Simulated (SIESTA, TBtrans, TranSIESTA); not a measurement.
# 3 Al atoms in a Si chain: electron transport, part 4 of 4

Aim: the current through 3 Al atoms in a Si chain as the bias grows, with the potential solved under bias. The current runs along the third cell vector; the first and last atoms are layers of the leads.

SIESTA 5.4.2, TranSIESTA 5.4.2 and TBtrans 5.4.2; PBE, numerical atomic orbitals (DZP), PseudoDojo norm-conserving files converted to PSML; Green functions with half-infinite leads (the session's first sound run).

So far, transmission at the Fermi level: step 4 (T(E) at 0 V) 2.29; step 6 (bias 0.2 V) 2.30; step 8 (bias 0.4 V) 2.33; step 10 (bias 0.6 V) 2.37.

### 12. Transmission and current under bias, bias 0.8 V

This step: PBE, numerical atomic orbitals (DZP), PseudoDojo norm-conserving files converted to PSML; open system by non-equilibrium Green functions (TBtrans 5.4.2).

TBT.fdf

```
TS.Voltage 0.8 eV
%block TBT.k
  1 0 0 0.0
  0 1 0 0.0
  0 0 1 0.0
%endblock TBT.k
%block TBT.Contour.line
  from -2.0125 eV to 2.0125 eV
  delta 0.025 eV
  method mid-rule
%endblock TBT.Contour.line
TBT.T.Bulk true
TBT.DOS.Gf true
TBT.T.Eig 3
TBT.Elecs.Eta 0.0001 eV
TBT.DOS.A true
TBT.Current.Orb true
%include DEV.fdf
```

Run with:

```sh
$ OMP_NUM_THREADS=1 mpirun -n 2 tbtrans TBT.fdf > main.tbt0.8.out
```

What it wrote:

```text
[set-up: chosen lines alone; mixer, timer, moment and ruler lines and repeats of a warning are left out throughout]
                           *  WELCOME TO TBtrans  *
reinit: Reading from file TBT.fdf
reinit: System Label: DEV
tbt: Number of transport k-points = 1
tbt: Electronic temperature (reference)             =  300.0000 K
tbt: Voltage                                        =    0.8000 Volts
tbt:           >> Electrodes <<
tbt: >> Left
tbt:   Chemical shift                               =    0.400000 eV
tbt:   Electronic temperature                       =  300.000000 K
[...]
tbt:   Electronic temperature                       =  300.000000 K
tbt:   Electrode self-energy imaginary Eta          =  0.1000E-03 eV
ts:              >> TBtrans contour <<
 Left principal cell is perfect!
 Right principal cell is perfect!
Region (7): [A]-device
  [ 5 -- 11 ]
  [ 1 -- 4 ]
  [ 5 -- 8 ]
  [ 12 -- 15 ]
  [ 8 -- 11 ]
Region (3): [TRI] device region
tbt: [memory] sum of electrode and sparse: 837.496 kB
tbt: Estimated file size of DEV.TBT.nc: 3.984 MB
[...]
Currents (ensure entire Fermi function window):
Left -> Right, V [V] / I [A]: 0.800000     V / 0.655027E-04 A
Left -> Right, V [V] / P [W]: 0.800000     V / -.226791E-04 W
```

It took 2.2 s on 2 MPI ranks of Intel Xeon Platinum 8559C (Emerald Rapids), shared host; peak memory 0.2 GiB.

One spin; bias 0.8 V; set to 0 where a lead has no channel. The transmission by energy, zero at the mean Fermi level:

```
energy (eV)  transmission
    -2.0000             0
    -1.7500             0
    -1.5000             0
    -1.2500             0
    -1.0000             0
    -0.7500         0.105
    -0.5000         0.501
    -0.2500          1.53
     0.0000          2.41
     0.2500          2.54
     0.5000          2.54
     0.7500          2.57
     1.0000          2.61
     1.2500          2.67
     1.5000          2.76
     1.7500          2.86
     2.0000          2.94
```

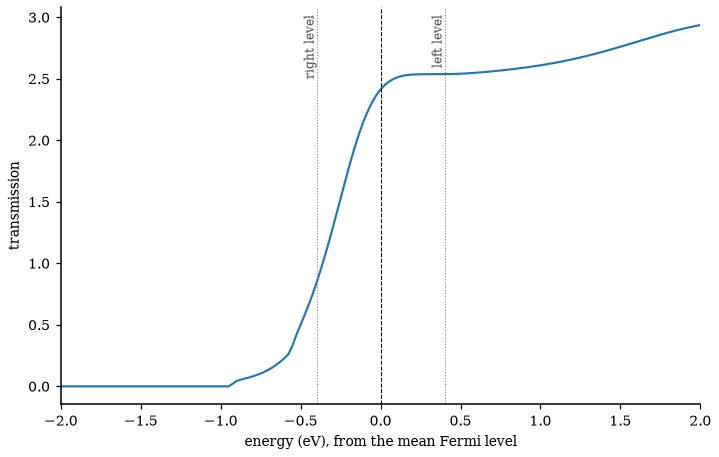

Transmission against energy.

The current is 131 μA for both spins, so I/V is 2.11 G0. TBtrans prints one spin, half of that. By hand: Landauer's sum over the window from -0.4 to 0.4 eV: T at five even points is 0.845, 1.77, 2.41, 2.54, 2.54, Simpson's rule gives a mean of 2.12, and I ≈ 77.48 µS × 2.12 × 0.8 V = 131 μA, with sharp Fermi edges.

### 13. The open system under bias, bias 1 V

This step: PBE, numerical atomic orbitals (DZP), PseudoDojo norm-conserving files converted to PSML; open system by non-equilibrium Green functions (TranSIESTA 5.4.2).

The bias moves on to 1 V from the last converged density.

DEV.fdf

```
SystemLabel DEV
NumberOfAtoms 15
NumberOfSpecies 2
%block ChemicalSpeciesLabel
  1 14 Si
  2 13 Al
%endblock ChemicalSpeciesLabel
LatticeConstant 1.0 Ang
%block LatticeVectors
  9.000000 0.000000 0.000000
  0.000000 9.000000 0.000000
  0.000000 0.000000 33.547800
%endblock LatticeVectors
AtomicCoordinatesFormat Ang
%block AtomicCoordinatesAndAtomicSpecies
  4.500000 4.500000 1.100000 1
  4.500000 4.500000 3.300000 1
  4.500000 4.500000 5.500000 1
  4.500000 4.500000 7.700000 1
  4.500000 4.500000 9.900000 1
  4.500000 4.500000 12.100000 1
  4.500000 4.500000 14.373900 2
  4.500000 4.500000 16.773900 2
  4.500000 4.500000 19.173900 2
  4.500000 4.500000 21.447800 1
  4.500000 4.500000 23.647800 1
  4.500000 4.500000 25.847800 1
  4.500000 4.500000 28.047800 1
  4.500000 4.500000 30.247800 1
  4.500000 4.500000 32.447800 1
%endblock AtomicCoordinatesAndAtomicSpecies
XC.Functional GGA
XC.Authors PBE
PAO.BasisSize DZP
PAO.EnergyShift 0.01 Ry
PAO.SplitNorm 0.15
Mesh.Cutoff 250 Ry
ElectronicTemperature 300 K
Spin non-polarized
MaxSCFIterations 120
SCF.MustConverge true
SCF.DM.Tolerance 0.002
SCF.H.Tolerance 0.03 eV
TS.SCF.DM.Tolerance 0.0001
TS.SCF.H.Tolerance 3.675e-04 Ry
SCF.Mixer.Method Pulay
SCF.Mixer.Weight 0.1
SCF.Mixer.History 4
WriteMullikenPop 1
%block kgrid.MonkhorstPack
  1 0 0 0.0
  0 1 0 0.0
  0 0 5 0.0
%endblock kgrid.MonkhorstPack
%block TS.Elecs
  Left
  Right
%endblock TS.Elecs
%block TS.Elec.Left
  HS ELEC.TSHS
  chemical-potential Left
  semi-inf-direction -A3
  electrode-position 1
  bulk true
  Eta 0.0001 eV
  Out-of-core true
  tbt.Out-of-core false
%endblock TS.Elec.Left
%block TS.Elec.Right
  HS ELEC.TSHS
  chemical-potential Right
  semi-inf-direction +A3
  electrode-position end -1
  bulk true
  Eta 0.0001 eV
  Out-of-core true
  tbt.Out-of-core false
%endblock TS.Elec.Right
%block TS.ChemPots
  Left
  Right
%endblock TS.ChemPots
%block TS.ChemPot.Left
  mu V/2
  contour.eq
    begin
      C-Left
      T-Left
    end
%endblock TS.ChemPot.Left
%block TS.Contour.C-Left
  part circle
  from -30.0 eV + V/2 to -10 kT + V/2
  points 25
  method g-legendre
%endblock TS.Contour.C-Left
%block TS.Contour.T-Left
  part tail
  from prev to inf
  points 10
  method g-fermi
%endblock TS.Contour.T-Left
%block TS.ChemPot.Right
  mu -V/2
  contour.eq
    begin
      C-Right
      T-Right
    end
%endblock TS.ChemPot.Right
%block TS.Contour.C-Right
  part circle
  from -30.0 eV - V/2 to -10 kT - V/2
  points 25
  method g-legendre
%endblock TS.Contour.C-Right
%block TS.Contour.T-Right
  part tail
  from prev to inf
  points 10
  method g-fermi
%endblock TS.Contour.T-Right
TS.Elecs.Neglect.Principal true
TS.Contours.Eq.Pole 2.5 eV
%block TS.Contours.nEq
  neq
%endblock TS.Contours.nEq
%block TS.Contour.nEq.neq
  part line
  from -|V|/2 - 5 kT to |V|/2 + 5 kT
  delta 0.02 eV
  method mid-rule
%endblock TS.Contour.nEq.neq
SaveElectrostaticPotential true
DM.UseSaveDM true
SolutionMethod transiesta
TS.Voltage 1.0 eV
TS.SCF.dQ.Converge false
TS.Contours.nEq.Eta 0.005 eV
```

Run with:

```sh
$ OMP_NUM_THREADS=1 mpirun -n 2 siesta DEV.fdf > main.scf1.out
```

What it wrote:

```text
[...]
initatomlists: Number of atoms, orbitals, and projectors:     15   195   270
siesta: k-grid: Number of k-points = 3
ts: Voltage                                         =    1.0000 Volts
Attempting to read DM, EDM from TSDE file... Succeeded...
InitMesh: MESH = 90 x 90 x 320 = 2592000
[...]
iscf     Eharris(eV)        E_KS(eV)     FreeEng(eV)     dDmax    Ef(eV) dHmax(eV)
[...]
ts-scf:   10    -1968.909232    -1968.909152    -1968.909152  0.000234 -4.755412  0.002704
ts-q:    23.680    14.652     1.291    14.652     1.361 -0.103E-01
[...]
ts-q:    23.680    14.652     1.291    14.652     1.361 -0.106E-01
ts-scf:   13    -1968.906413    -1968.906748    -1968.906748  0.000086 -4.755412  0.001566
[...]
SCF Convergence by DM+H criterion
max |DM_out - DM_in|         :     0.0000861618
max |H_out - H_in|      (eV) :     0.0015663758
     Q(TS) - Q(dev)          :    -0.0105653553
SCF cycle converged after 13 iterations
Total charge                  [Q]  :     56.98943
Excess charge                [dQ]  : -1.05654E-02
siesta:         Total =   -1535.060860
siesta:         Fermi =      -4.755412
dhscf: Vacuum level (max, mean) =    0.462661   -0.217639 eV
Job completed
```

It took 35 s on 2 MPI ranks; peak memory 0.76 GiB.

The potential energy less that at 0 V, bias 1 V oscillates, so the rows of the table below give means over windows of 2 Å about each position, cut where the curve ends. Its maxima inside the range that stand out by 2 % of the span (Å: eV): 7.8: 0.493, 11.7: 0.184, 16.2: 0.0122, 22.7: -0.0493, 28.4: -0.432. Its minima: 5.6: 0.403, 10.5: 0.116, 15.1: -0.0685, 19.7: -0.335, 25.7: -0.523.

Electrostatic, mean over the points within 1.5 Å of the atoms' projections. Potential energy less that at 0 V, bias 1 V against z; means over each step:

```
z (Å)  potential energy less that at 0 V, bias 1 V (eV)
    0                                             0.490
    2                                             0.459
    4                                             0.421
    6                                             0.413
    8                                             0.432
   10                                             0.144
   12                                             0.140
   14                                            0.0277
   16                                           -0.0263
   18                                            -0.157
   20                                            -0.277
   22                                           -0.0951
   24                                            -0.269
   26                                            -0.497
   28                                            -0.437
   30                                            -0.444
   32                                            -0.474
```

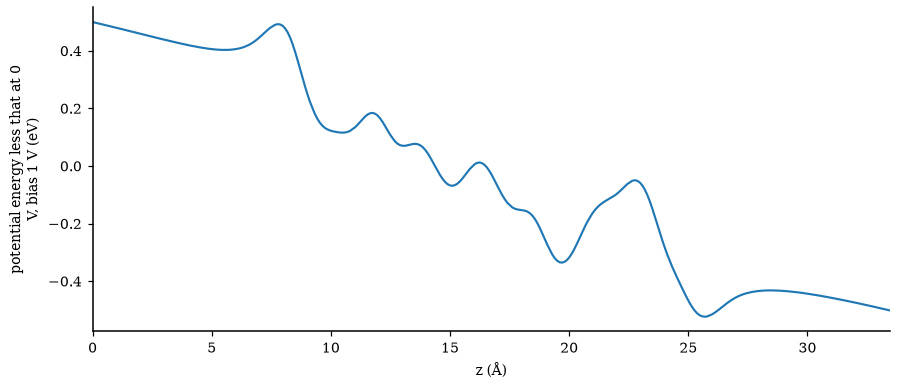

Potential energy less that at 0 V, bias 1 V, plotted against z.

The open region is not held to a fixed charge; it ends 0.011 electron under neutrality, which is small. Over a third of the bias falls in the electrode layers or within 2 Å of them; a longer scattering region was not tried.

### 14. Side by side

Results by setting:

```
bias (V)  excess charge of the open region (e)
     0.2                               0.00309
     0.4                                0.0011
     0.6                               -0.0021
     0.8                              -0.00587
       1                               -0.0106
```

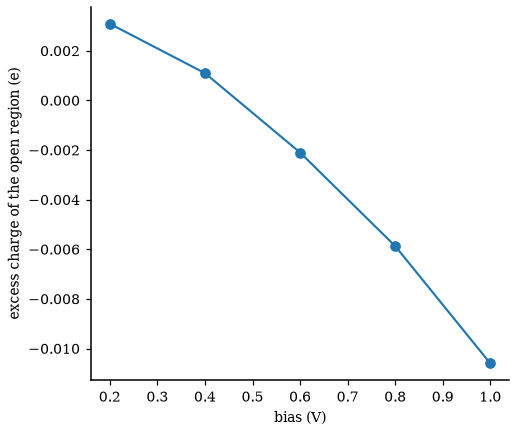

The series as plots.

The potential energy less that at 0 V (0.2) oscillates, so the rows of the table below give means over windows of 7.13 Å about each position, cut where the curve ends. Its maxima inside the range that stand out by 2 % of the span (Å: eV): 7.8: 0.101, 11.5: 0.0220, 13.9: 0.0260, 16.0: 0.0187, 21.2: -0.00590, 28.3: -0.0837. Its minima: 5.3: 0.0819, 10.8: 0.0177, 12.7: 0.00348, 15.1: 0.0110, 19.6: -0.0414, 25.8: -0.102.

The runs together. The potential energy less that at 0 V by z; means over each step:

```
z (Å)  0.2 (eV)  0.4 (eV)  0.6 (eV)  0.8 (eV)  1 (eV)
 3.56    0.0886     0.176     0.264     0.351   0.440
10.70    0.0409    0.0797     0.120     0.161   0.204
17.83   -0.0103   -0.0286   -0.0582   -0.0940  -0.140
24.96   -0.0623    -0.123    -0.187    -0.254  -0.327
32.09   -0.0909    -0.182    -0.274    -0.366  -0.460
```

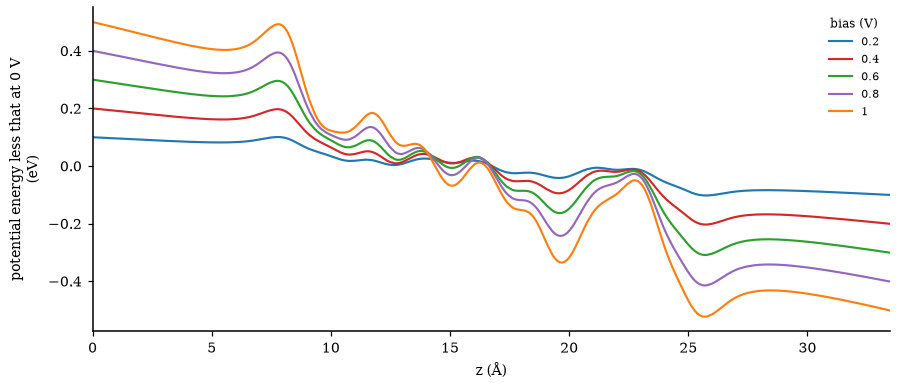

Potential energy less that at 0 V, plotted against z.

### 15. Transmission and current under bias, bias 1 V

This step: PBE, numerical atomic orbitals (DZP), PseudoDojo norm-conserving files converted to PSML; open system by non-equilibrium Green functions (TBtrans 5.4.2).

Edit TBT.fdf of step 12 so:

```diff
@@ -1,2 +1,2 @@
-TS.Voltage 0.8 eV
+TS.Voltage 1.0 eV
 %block TBT.k
```

Run with:

```sh
$ OMP_NUM_THREADS=1 mpirun -n 2 tbtrans TBT.fdf > main.tbt1.out
```

What it wrote:

```text
[set-up: chosen lines alone; mixer, timer, moment and ruler lines and repeats of a warning are left out throughout]
                           *  WELCOME TO TBtrans  *
reinit: Reading from file TBT.fdf
reinit: System Label: DEV
tbt: Number of transport k-points = 1
tbt: Electronic temperature (reference)             =  300.0000 K
tbt: Voltage                                        =    1.0000 Volts
tbt:           >> Electrodes <<
tbt: >> Left
tbt:   Chemical shift                               =    0.500000 eV
tbt:   Electronic temperature                       =  300.000000 K
[...]
tbt:   Electronic temperature                       =  300.000000 K
tbt:   Electrode self-energy imaginary Eta          =  0.1000E-03 eV
ts:              >> TBtrans contour <<
 Left principal cell is perfect!
 Right principal cell is perfect!
Region (7): [A]-device
  [ 5 -- 11 ]
  [ 1 -- 4 ]
  [ 5 -- 8 ]
  [ 12 -- 15 ]
  [ 8 -- 11 ]
Region (3): [TRI] device region
tbt: [memory] sum of electrode and sparse: 837.496 kB
tbt: Estimated file size of DEV.TBT.nc: 3.984 MB
[...]
Currents (ensure entire Fermi function window):
Left -> Right, V [V] / I [A]:  1.00000     V / 0.790163E-04 A
Left -> Right, V [V] / P [W]:  1.00000     V / -.326913E-04 W
```

Elapsed: 2.2 s, on 2 MPI ranks; peak memory 0.2 GiB.

One spin; bias 1 V; set to 0 where a lead has no channel. Transmission against energy, zero at the mean Fermi level:

```
energy (eV)  transmission
     -2.000             0
     -1.800             0
     -1.600             0
     -1.400             0
     -1.200             0
     -1.000             0
     -0.800        0.0615
     -0.600         0.240
     -0.400         0.837
     -0.200          1.86
      0.000          2.46
      0.200          2.54
      0.400          2.55
      0.600          2.58
      0.800          2.61
      1.000          2.64
      1.200          2.68
      1.400          2.74
      1.600          2.81
      1.800          2.89
      2.000          2.94
```

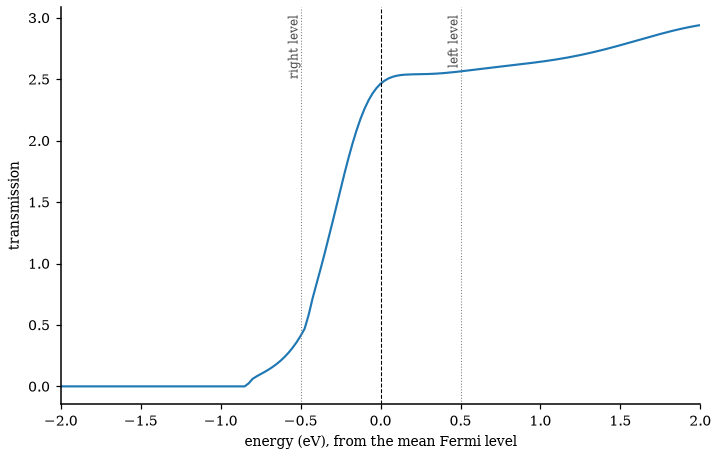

Transmission against energy.

The current is 158 μA for both spins, so I/V is 2.04 G0. TBtrans prints one spin, half of that. By hand: Landauer's sum over the window from -0.5 to 0.5 eV: T at five even points is 0.411, 1.61, 2.46, 2.54, 2.56, Simpson's rule gives a mean of 2.04, and I ≈ 77.48 µS × 2.04 × 1 V = 158 μA, with sharp Fermi edges.

### 16. Side by side

The series side by side:

```
bias (V)  current (A, both spins)
     0.2                  3.50e-5
     0.4                  6.89e-5
     0.6                  1.01e-4
     0.8                  1.31e-4
       1                  1.58e-4
```

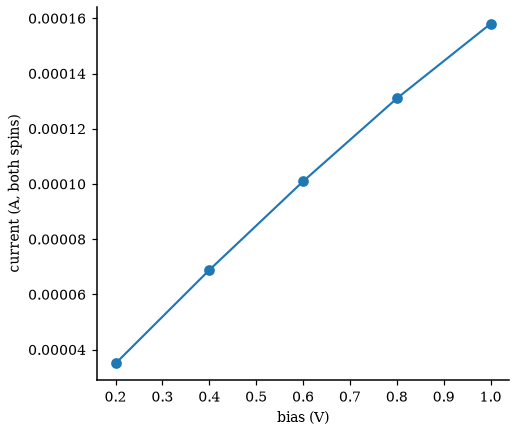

The series as plots.

The runs together. The transmission by energy, zero at the mean Fermi level:

```
energy (eV)     0.2     0.4     0.6    0.8       1
    -2.0000       0       0       0      0       0
    -1.7500       0       0       0      0       0
    -1.5000       0       0       0      0       0
    -1.2500       0       0       0      0       0
    -1.0000  0.0244  0.0290  0.0377      0       0
    -0.7500   0.145   0.106  0.0970  0.105  0.0998
    -0.5000   0.480   0.496   0.511  0.501   0.411
    -0.2500    1.33    1.38    1.45   1.53    1.61
     0.0000    2.30    2.33    2.37   2.41    2.46
     0.2500    2.52    2.52    2.53   2.54    2.54
     0.5000    2.49    2.50    2.52   2.54    2.56
     0.7500    2.49    2.51    2.54   2.57    2.60
     1.0000    2.55    2.56    2.58   2.61    2.64
     1.2500    2.63    2.64    2.65   2.67    2.70
     1.5000    2.73    2.74    2.75   2.76    2.78
     1.7500    2.84    2.84    2.85   2.86    2.87
     2.0000    2.93    2.93    2.93   2.94    2.94
```

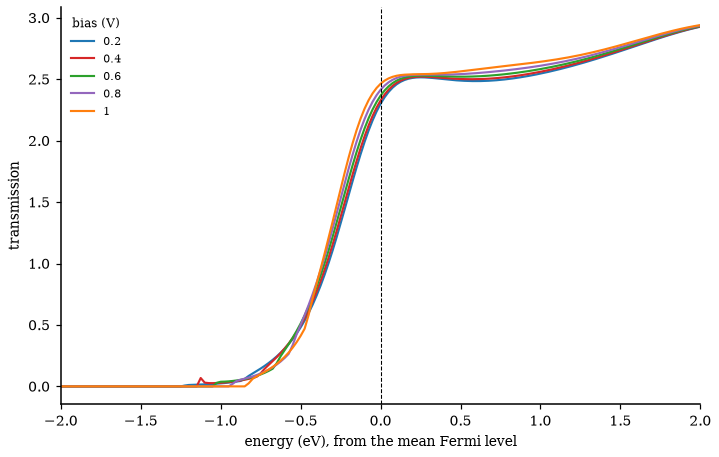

Transmission against energy.

### 17. Current against voltage

This step: PBE, numerical atomic orbitals (DZP), PseudoDojo norm-conserving files converted to PSML; open system by non-equilibrium Green functions (SIESTA post-processed).

The currents of all voltages are gathered, beside the estimate that a fixed zero-bias T(E) would give.

Current through one cell, both spins against bias:

```
bias (V)  self-consistent (μA)  from the zero-bias transmission (μA)
   0.000                     0                                     0
   0.200                  35.0                                  34.8
   0.400                  68.9                                  67.6
   0.600                   101                                  97.2
   0.800                   131                                   124
   1.000                   158                                   148
```

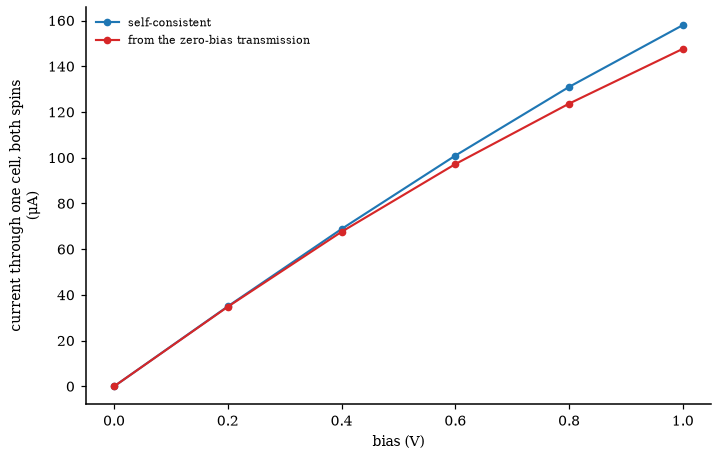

Current through one cell, both spins, plotted against bias.

### 18. What came out

```json
{"conductance, first run": "2.27 G₀", "current at 1 V, first run": "158 μA"}
```

The junction conducts 2.27 G0 at zero bias and carries 158 μA at 1 V. The junction passes 76 % of what the lead's channels allow. At 1 V the self-consistent current is 1.1 times what the zero-bias transmission gives. The geometry stands as built, unrelaxed; at zero bias the first case bears forces up to 0.65 eV/Å on atoms away from the electrode layers. The leads are evenly spaced chains of single atoms, an idealisation: real ones can dimerise or buckle, and some carry moments.

[Logs are printed without paths, hosts, clocks, repeated set-up lines and the standing remarks that a program may print on its own settings, such as how far it seeks lower states.]

[Hosts, paths, dates, database ids (printed as entryN), source tags and the programs' standing remarks are cut or masked in the printed files.]

[The hand estimate by Mott's formula is printed only where it lies within 25 % of the full integral.]
